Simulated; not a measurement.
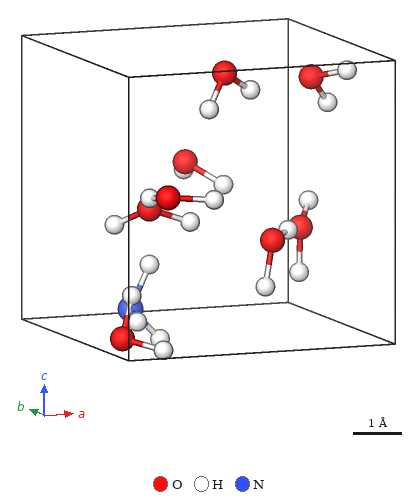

Starting frame of a dynamics run of a periodic cell with 8 H2O + 1 NH3 at 1.199 g/cm³. A ball-and-stick model of the simulation cell, seen slightly off an axis.

All numbers below come from DFT PBE-D3(BJ), scalar-relativistic, plane waves, PAW.

Input
```yaml
crystal:
  lattice:
    - [6.065939, 0.0, 0.0]
    - [0.0, 6.065939, 0.0]
    - [0.0, 0.0, 6.065939]
  atoms:
    - { symbol: O, position: [0.06624787, 0.22972366, 0.03546379] }
    - { symbol: H, position: [0.16674346, 0.09722375, 0.00838611] }
    - { symbol: H, position: [0.12300182, 0.2850675, 0.17578836] }
    - { symbol: O, position: [0.92228012, 0.59758347, 0.8548604] }
    - { symbol: H, position: [1.01454269, 0.67443148, 0.74810037] }
    - { symbol: H, position: [0.99998377, 0.45595906, 0.89421163] }
    - { symbol: O, position: [0.52274703, 0.412488, 0.91820554] }
    - { symbol: H, position: [0.64794233, 0.48253342, 0.8417278] }
    - { symbol: H, position: [0.43454149, 0.3370099, 0.80676872] }
    - { symbol: O, position: [0.67068285, 0.33192649, 0.33196794] }
    - { symbol: H, position: [0.77769642, 0.45313723, 0.34460469] }
    - { symbol: H, position: [0.63975959, 0.32226919, 0.17160441] }
    - { symbol: O, position: [0.93082625, 0.7203782, 0.30548765] }
    - { symbol: H, position: [1.01250416, 0.84759647, 0.37746788] }
    - { symbol: H, position: [0.93363798, 0.7391038, 0.14422267] }
    - { symbol: O, position: [0.58402626, 0.93282712, 0.52563023] }
    - { symbol: H, position: [0.63707179, 1.07945836, 0.47407812] }
    - { symbol: H, position: [0.68614677, 0.82966609, 0.45394143] }
    - { symbol: O, position: [0.14022791, -0.01263199, 0.56338122] }
    - { symbol: H, position: [0.29908829, -0.04690699, 0.5522358] }
    - { symbol: H, position: [0.13521188, 0.14715141, 0.53876105] }
    - { symbol: O, position: [0.24576773, 0.4249385, 0.45371772] }
    - { symbol: H, position: [0.16332443, 0.54689443, 0.38511228] }
    - { symbol: H, position: [0.39904497, 0.42587126, 0.39891062] }
    - { symbol: "N", position: [0.36344721, 0.89471475, 0.02501415] }
    - { symbol: H, position: [0.43850713, 0.9049704, 0.17607012] }
    - { symbol: H, position: [0.3237246, 0.73186281, 0.00626209] }
    - { symbol: H, position: [0.48471528, 0.92107621, -0.09092118] }
basis:
  ecutwfc: 420.0
kpoints:
  mp_grid: { grid: [1, 1, 1] }
hamiltonian:
  xc: pbe
  dispersion: d3bj
scf:
  occupations: { method: fermi_dirac, width: 0.02 }
  lower_state_search: "off"
md:
  timestep: 0.75
  n_steps: 300
  ensemble: nvt_langevin
  temperature: 400.0
  initial_velocities: maxwell_boltzmann
  seed: 121814
  friction: 0.02
```

Command:
```bash
dft run input.yaml --threads 1 --pin off --max-ram 3072MiB --backend cpu --events-out ev --progress --plain --runs-dir out
```

Q: What does the trajectory do?

A: Over the second half the temperature averages 402 K (spread ±48 K). The potential energy still changes at the end, so equilibrium isn't shown. The potential energy in the second half lies on average 45.4 meV per atom above the first frame. In the second half of the run the atoms are, in the root-mean-square, this far from where they began (common drift taken out): H 0.70 Å, O 0.45 Å, N 0.32 Å. The heavy atoms stay within a fraction of a molecule's size of their starting places; so short a run doesn't tell a liquid from a solid.

Along the run (each row but the first and the last is the mean over the interval that it begins):

| time (fs) | potential energy (meV/atom) | T (K) |
| --- | --- | --- |
| 0.0 | 0.0 | 386 |
| 22.5 | 34.1 | 333 |
| 45.0 | 44.6 | 331 |
| 67.5 | 41.7 | 369 |
| 90.0 | 39.4 | 430 |
| 112.5 | 40.0 | 400 |
| 135.0 | 41.7 | 410 |
| 157.5 | 46.6 | 352 |
| 180.0 | 48.2 | 399 |
| 202.5 | 50.8 | 446 |
| 225.0 | 44.1 | 520 |

The paths of the atoms:

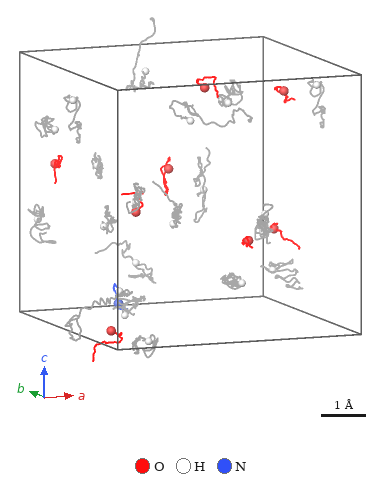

Limits of the set-up: the periodic images lie only 6.1 Å apart, so the values are limited by the cell's size.

A run of the PBE-D3(BJ) dynamics calculation behind this (28 atoms in its input) took 7.4 min (wall time) on one thread of Arm Neoverse V1. The host was shared, and the program was a development build.
